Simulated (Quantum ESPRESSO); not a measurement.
# Dipole at the next field: 1T-SiSTe, 1 layer

**Set-up.** Quantum ESPRESSO 7.5, RPBE, GBRV ultrasoft, PBE files; sawtooth field along the normal with dipole correction, ions clamped, threshold 1e-9 Ry; cell area 10.766 Å².

```tsv
field (V/Å)	dipole (e Å a cell)
0	−0.04153
0.1	−0.00974
0.2	0.02230
```

One more run was made and is withheld. What is the dipole at −0.2 V/Å, and what electrostatic thickness 4πα/A follows from the rows?

By hand: The slope is (0.02230 − (−0.04153))/0.2 = 0.3191 e Å²/V, so 4πα/A = 180.95 × 0.3191/10.766 = 5.36 Å. Linear response gives p = −0.04153 + 0.3191 × (−0.2) = −0.10536 e Å; a parabola through the three rows gives −0.10436.

**The withheld run.** p = −0.10526 e Å. The line misses by 0.2 % of the induced dipole and the parabola by 1.4 %. The response is linear over this range.

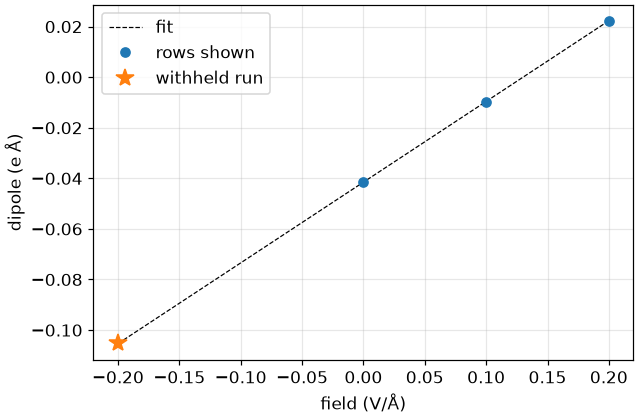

The rows shown, the fit and the withheld run.

**Limits.** Electrons alone respond; local and semilocal functionals tend to overscreen.

Wall times in the study that this comes from, which may hold more runs than are used here (Quantum ESPRESSO's pw.x, SCF, RPBE, SiTeS, 3 atoms, k-mesh 12×12×1, cutoff 40 Ry): 4 runs, 30 to 34 s each, on 4 MPI ranks of Arm Neoverse V2, shared host.

[Logs are printed without paths, hosts, clocks, repeated set-up lines and the standing remarks that a program may print on its own settings, such as how far it seeks lower states.]
